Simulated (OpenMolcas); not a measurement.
Geometry relaxation of GaF3 (part 1 of 4)

GaF3, SMILES [F][Ga]([F])[F], computed with HF/ANO-RCC-VDZP, RHF, DKH2, C-PCM solvent carbontetrachloride (OpenMolcas 26.06).

The geometry comes from this level: GFN2-xTB.

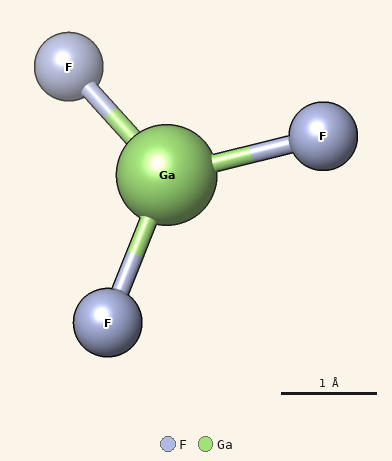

*The starting structure (ball-and-stick view, seen at a tilt). Sticks mark near contacts.*

Input file:
```
&GATEWAY
  XBAS
  F.ANO-RCC-VDZP
  Ga.ANO-RCC-VDZP
  End of Basis
  ZMAT
  F1
  Ga2 1 1.732464
  F3 2 1.731814 1 120.21201
  F4 2 1.731737 3 119.72426 1 -179.67369
  End of ZMAT
  RICD
  RF-Input
  PCM-Model
  Solvent=carbontetrachloride
  Conductor
  End of RF-Input
>>> EXPORT MOLCAS_MAXITER=50
>>> Do While

&SEWARD
  Relativistic=R02E00

&SCF
  Iterations=60
  Core
  PrOrbitals=0

&SLAPAF
>>> EndDo
```

Machine: 1 thread of Arm Neoverse V1, 24 GiB of memory available, shared host.

Launch command:
```bash
export MOLCAS_MEM=1860
pymolcas run.input > run.log
```

Output:
```
--- Start Module: gateway ---

                                              &GATEWAY

                       available to each process: 1.9 GB of memory, 1 thread

++    Symmetry information:
      ---------------------

                    Character Table for C1

                             E
                    a        1  x, y, xy, Rz, z, xz, Ry, yz, Rx, I
--

++    Basis set information:
      ----------------------

      Basis set label: F.ANO-RCC...3S2P1D.

      Electronic valence basis set:
      ------------------
      Associated Effective Charge   9.000000 au
      Associated Actual Charge      9.000000 au
      Nuclear Model: Point charge

      Shell  nPrim  nBasis  Cartesian Spherical Contaminant
         s      14       3        X
         p       9       2        X
         d       4       1                 X

      Basis set label: GA.ANO-RCC...5S4P2D.

      Electronic valence basis set:
      ------------------
      Associated Effective Charge  31.000000 au
      Associated Actual Charge     31.000000 au
      Nuclear Model: Point charge

      Shell  nPrim  nBasis  Cartesian Spherical Contaminant
         s      20       5        X
         p      17       4        X
         d      11       2                 X

      Basis set label: F.ANO-RCC...3S2P1D.

      Electronic valence basis set:
      ------------------
      Associated Effective Charge   9.000000 au
      Associated Actual Charge      9.000000 au
      Nuclear Model: Point charge

      Shell  nPrim  nBasis  Cartesian Spherical Contaminant
         s      14       3        X
         p       9       2        X
         d       4       1                 X
--

++    Molecular structure info:
      -------------------------

                    ************************************************
                    **** Cartesian Coordinates / bohr, angstrom ****
                    ************************************************

     Center  Label                x              y              z                     x              y              z
        1      F1               0.000000       0.000000       0.000000              0.000000       0.000000       0.000000
        2      GA2              0.000000       0.000000       3.273882              0.000000       0.000000       1.732464
        3      F3               2.828127       0.000000       4.920686              1.496581       0.000000       2.603915
        4      F4              -2.832231       0.016185       4.913248             -1.498752       0.008565       2.599979

                    ***************************************
                    *    InterNuclear Distances / bohr    *
                    ***************************************

               1 F1            2 GA2           3 F3            4 F4
    1 F1       0.000000
    2 GA2      3.273882        0.000000
    3 F3       5.675513        3.272654        0.000000
    4 F4       5.671138        3.272509        5.660386        0.000000

                    *******************************************
                    *    InterNuclear Distances / angstrom    *
                    *******************************************

               1 F1            2 GA2           3 F3            4 F4
    1 F1       0.000000
    2 GA2      1.732464        0.000000
    3 F3       3.003352        1.731814        0.000000
    4 F4       3.001037        1.731737        2.995347        0.000000
--

            Nuclear Potential Energy            298.59218196 au

--- Stop Module: gateway /rc=_RC_ALL_IS_WELL_ ---
--- Module gateway spent 2 seconds ---

>>> EXPORT MOLCAS_MAXITER = 50

--- Start Module: seward ---

                                              &SEWARD

                       available to each process: 1.9 GB of memory, 1 thread

               SEWARD will generate:
                  Multipole Moment integrals up to order  2
                  Kinetic Energy integrals
                  Nuclear Attraction integrals (point charge)
                  One-Electron Hamiltonian integrals
                  Velocity integrals
                  Relativistic Douglas-Kroll-Hess integrals:
                    - Parametrization         : EXP
                    - DKH order of Hamiltonian: 2
                    - DKH order of Properties : 0
                         - multipole moment operators
                         - electric potential operators
                         - contact operators
                  Reaction Field integrals (PCM)
                  Orbital angular momentum around ( -0.0006   0.0024   3.2757 )
                  Velocity quadrupole around ( -0.0006   0.0024   3.2757 )
                  Atomic mean-field integrals
                  RI decomposed two-electron repulsion integrals stored Cholesky style
                   - acCD auxiliary basis
                   - CD Threshold:   1.00E-04

                   Integrals are discarded if absolute value <: 1.00E-14
                   Integral cutoff threshold is set to       <: 1.00E-16

            Nuclear Potential Energy            298.59218196 au

      Basis set specifications :
      Symmetry species         a
      Basis functions           69

--- Stop Module: seward /rc=_RC_ALL_IS_WELL_ ---
--- Module seward spent 2 seconds ---

--- Start Module: scf ---

                                                &SCF

                       available to each process: 1.9 GB of memory, 1 thread

++    Input section:
      --------------

      Header of the integral files:

      Cartesian coordinates in angstrom:
      -----------------------------------------------------
      No.  Label        X            Y            Z
      -----------------------------------------------------
       1   F1         0.00000000   0.00000000   0.00000000
       2   GA2        0.00000000   0.00000000   1.73246400
       3   F3         1.49658057   0.00000000   2.60391471
       4   F4        -1.49875193   0.00856481   2.59997903
      -----------------------------------------------------
      Nuclear repulsion energy =  298.59218196
--

++    Orbital specifications:
      -----------------------

      Symmetry species               1
                                     a
      Frozen orbitals                0
      Aufbau                        29
      Start temperature = 0.500
      End temperature   = 0.010
      Temperature Factor= 0.460
      Deleted orbitals               0
      Total number of orbitals      69
      Number of basis functions     69
--

      Molecular charge                           0.000

      Polarizable Continuum Model (PCM) activated
      Solvent: carbontetrachloride
      Version: Conductor
      Average area for surface element on the cavity boundary: 0.4000 angstrom^2
      Minimum radius for added spheres: 0.2000 angstrom
      Calculation type: equilibrium

++    Optimization specifications:
      ----------------------------

      SCF Algorithm: LK-RI/DF
      LK screening threshold:                     4.50E-02
      Local-Exchange (LK) algorithm.
       - the density matrix is decomposed
      The actual AO density is used
      Number of density matrices in core                 5
      Maximum number of NDDO SCF iterations             60
      Maximum number of HF SCF iterations               60
      Threshold for SCF energy change             1.00E-09
      Threshold for density matrix                1.00E-04
      Threshold for Fock matrix                   1.50E-04
      Threshold for linear dependence             1.00E-09
      Threshold at which DIIS is turned on        1.50E-01
      Maximum depth in the DIIS procedure                5
      Maximum depth in the BFGS Hessian update          30
      Threshold at which QNR/C2DIIS is turned on  7.50E-02
      Threshold for Norm(delta) (QNR/C2DIIS)      1.00E-03
      All orbitals punched on: SCFORB
--

      Starting vectors from core diagonalization

++ Convergence information
                                   SCF        iterations: Energy and convergence statistics

Iter     Tot. SCF        One-elec.       Two-elec.     Energy      Max Dij or  Max Fij      DNorm      TNorm      AccCon     Time
         Energy          Energy          Energy        Change      Delta Norm                                                in Sec.

 The total and one-electron energies are shifted by a value of      2000. a.u.

   1  -147.366827681 -1562.496994373  1305.382464991   0.00E+00    3.34E-01*   4.88E+00*    1.82E+01   2.93E+02   None         1.
   2   -16.876002750  -716.281417479   589.657713027   1.30E+02*   1.37E-01*   2.44E+00*    1.47E+01   1.80E+02   EDIIS        1.
   3  -237.306993140 -1363.182864848  1016.128170006  -2.20E+02*   8.42E-01*   5.70E-01*    1.09E+01   2.56E+02   EDIIS        1.
   4  -238.024348600 -1325.933534232   978.161483930  -7.17E-01*   1.91E-01*   2.93E-01*    1.10E+01   2.54E+02   EDIIS        1.
   5  -240.872251811 -1344.162072681   993.542119169  -2.85E+00*   1.22E-01*   1.42E-01*    1.08E+01   2.54E+02   EDIIS        1.
   6  -240.908128556 -1344.537771341   993.881941083  -3.59E-02*   4.68E-02*   7.88E-02*    1.08E+01   2.55E+02   EDIIS        1.
   7  -240.950120030 -1343.885786112   993.187964381  -4.20E-02*   2.47E-02*   2.82E-02*    1.08E+01   2.55E+02   EDIIS        1.
   8  -240.951257401 -1344.704348757   994.005389655  -1.14E-03*   8.75E-03*   1.62E-02*    1.08E+01   2.55E+02   EDIIS        1.

       Fermi aufbau procedure completed!
      nOcc=   29

   9  -240.952626451 -1344.205810372   993.505482220  -1.37E-03*   2.68E-03*   2.79E-03*    1.08E+01   2.55E+02   c2DIIS       1.
  10  -240.952717074 -1344.370359580   993.669940805  -9.06E-05*   1.29E-03*   5.77E-04*    1.08E+01   2.55E+02   QNRc2DIIS    1.
  11  -240.952721709 -1344.342761247   993.642337836  -4.63E-06*   1.11E-03*   2.60E-04*    1.08E+01   2.55E+02   QNRc2DIIS    1.
  12  -240.952723059 -1344.366517710   993.666092949  -1.35E-06*   1.05E-04    3.94E-05     1.08E+01   2.55E+02   QNRc2DIIS    1.
  13  -240.952723089 -1344.362922536   993.662497745  -2.97E-08*   2.65E-05    9.56E-06     1.08E+01   2.55E+02   QNRc2DIIS    1.
  14  -240.952723090 -1344.363091902   993.662667110  -1.36E-09*   2.18E-06    2.72E-06     1.08E+01   2.55E+02   QNRc2DIIS    1.
  15  -240.952723090 -1344.362976530   993.662551738  -3.09E-11    7.41E-07    4.37E-07     1.08E+01   2.55E+02   QNRc2DIIS    1.

       Convergence after  15 Iterations
--

 *****************************************************************************************************************************
 *                                             SCF/KS-DFT Program, Final results                                             *
 *                                                       Final Results                                                       *
 *****************************************************************************************************************************

::    Total SCF energy                              -2240.9527230905
      One-electron energy                           -3344.3629765300
      Two-electron energy                             993.6625517380
      Nuclear repulsion energy                        109.7477017015
      Kinetic energy (interpolated)                  2357.1335944467
      Virial theorem                                    0.9507109518
      Total spin, S(S+1)                                0.0000000000
      Total spin, S                                     0.0000000000
      Max non-diagonal density matrix element           0.0000005702
      Max non-diagonal Fock matrix element              0.0000001217

      No orbitals printed

++    Molecular charges:
      ------------------

      Mulliken charges per centre
      ---------------------------

                F1      GA2     F3      F4
      Total    9.7149 28.8552  9.7150  9.7150

      N-E     -0.7149  2.1448 -0.7150 -0.7150

      Total electronic charge=   58.000000

      Total            charge=   -0.000000
--

++    Static properties:
      ------------------

      LoProp Charges per center

                   F1       GA2      F3       F4
      Nuclear      9.0000  31.0000   9.0000   9.0000
      Electronic  -9.5644 -29.3065  -9.5645  -9.5646

      Total       -0.5644   1.6935  -0.5645  -0.5646
--

++    Natural Bond Order analysis
      ---------------------------
      Based on LoProp computed density
      -------------------------------------------------------------------------------------
      Atom A       Atom B       Bond Order
      -------------------------------------------------------------------------------------
      NBO located      0.902 non-bonded electrons on atom F1
      NBO located      1.000 non-bonded electrons on atom F1
      NBO located      1.005 non-bonded electrons on atom F1
      NBO located      1.002 non-bonded electrons on atom F1
      NBO located      0.994 non-bonded electrons on atom GA2
      NBO located      0.995 non-bonded electrons on atom GA2
      NBO located      0.995 non-bonded electrons on atom GA2
      NBO located      0.995 non-bonded electrons on atom GA2
      NBO located      0.997 non-bonded electrons on atom GA2
      NBO located      0.997 non-bonded electrons on atom GA2
      NBO located      0.999 non-bonded electrons on atom GA2
      NBO located      1.000 non-bonded electrons on atom GA2
      NBO located      1.000 non-bonded electrons on atom GA2
      NBO located      1.000 non-bonded electrons on atom GA2
      NBO located      1.000 non-bonded electrons on atom GA2
      NBO located      1.000 non-bonded electrons on atom GA2
      NBO located      1.000 non-bonded electrons on atom GA2
      NBO located      1.000 non-bonded electrons on atom F3
      NBO located      1.005 non-bonded electrons on atom F3
      NBO located      1.000 non-bonded electrons on atom F4
      NBO located      1.005 non-bonded electrons on atom F4
      The remaining    8.493 electrons are to be considered as diffuse
--

++    Molecular properties:
      ---------------------

      Charge (e):
                      =   -0.0000
      Dipole Moment (debye):
      Origin of the operator (angstrom)=   -0.0003    0.0013    1.7334
                   X=  7.4610E-03               Y= -2.7423E-02               Z= -2.1446E-02           Total=  3.5604E-02
      Quadrupole Moment (debye*angstrom):
      Origin of the operator (angstrom)=   -0.0003    0.0013    1.7334
                  XX= -3.9257E+01              XY=  3.9157E-02              XZ= -1.0717E-02              YY= -2.5455E+01
                  YZ= -2.2636E-02              ZZ= -3.9330E+01
      In traceless form (debye*angstrom)
                  XX= -6.8644E+00              XY=  5.8736E-02              XZ= -1.6076E-02              YY=  1.3838E+01
                  YZ= -3.3954E-02              ZZ= -6.9735E+00
--

--- Stop Module: scf /rc=_RC_ALL_IS_WELL_ ---
--- Module scf spent 9 seconds ---

--- Start Module: slapaf ---

                                              &SLAPAF

                       available to each process: 1.9 GB of memory, 1 thread

--- Stop Module: slapaf /rc=_RC_INVOKED_OTHER_MODULE_ ---

--- Start Module: alaska ---

                                              &ALASKA

                       available to each process: 1.9 GB of memory, 1 thread

                     Threshold for contributions to the gradient: 1.000E-07

                    ********************************************
                    * Symmetry Adapted Cartesian Displacements *
                    ********************************************

           Irreducible representation : a
           Basis function(s) of irrep: x, y, xy, Rz, z, xz, Ry, yz, Rx, I

 Basis Label        Type   Center Phase
   1   F1           x         1     1
   2   F1           y         1     1
   3   F1           z         1     1
   4   GA2          x         2     1
   5   GA2          y         2     1
   6   GA2          z         2     1
   7   F3           x         3     1
   8   F3           y         3     1
   9   F3           z         3     1
  10   F4           x         4     1
  11   F4           y         4     1
  12   F4           z         4     1

                     No automatic utilization of translational and rotational invariance of the energy is employed.

 RI-ERI gradients!

 **************************************************
 *              Molecular gradients               *
 **************************************************

  Irreducible representation: a
 ------------------------------------------------------------------------------------------
                              X                       Y                       Z
 ------------------------------------------------------------------------------------------
  F1               -5.14391822206742E-05    7.64220375394807E-05   -1.08615880659180E-02
  GA2               3.31224448772496E-05   -2.98629209439127E-04    2.57717531765844E-04
  F3                8.92344384151045E-03    8.23283292937689E-05    5.35116013842440E-03
  F4               -8.90512710430613E-03    1.39878842605717E-04    5.25271039586173E-03
 ------------------------------------------------------------------------------------------

--- Stop Module: alaska /rc=_RC_ALL_IS_WELL_ ---
--- Module alaska spent 5 seconds ---

--- Start Module: slapaf ---

                                              &SLAPAF

                       available to each process: 1.9 GB of memory, 1 thread

++       Slapaf input parameters:
         ------------------------

 Maximum number of iterations:                50
 Convergence test a la Schlegel.
 Convergence criterion on gradient/para.<=: 3.0E-04
 Convergence criterion on step/parameter<=: 3.0E-04
 Convergence criterion on energy change <=: 0.0E+00
 Parameters for step-restricted optimization
 Maximum step length (initial seed):       3.00E-01

 -RFO activated with parameters:
   Maximum number of data points used in RFO:      5
 Line search is performed

 -Optimization for minimum.
  Optimization method: RS-RFO.
```

Run time: the OpenMolcas run behind this (4 atoms in its input) took 2 min on one thread of Arm Neoverse V1. The machine was shared with other jobs, which can slow a run.
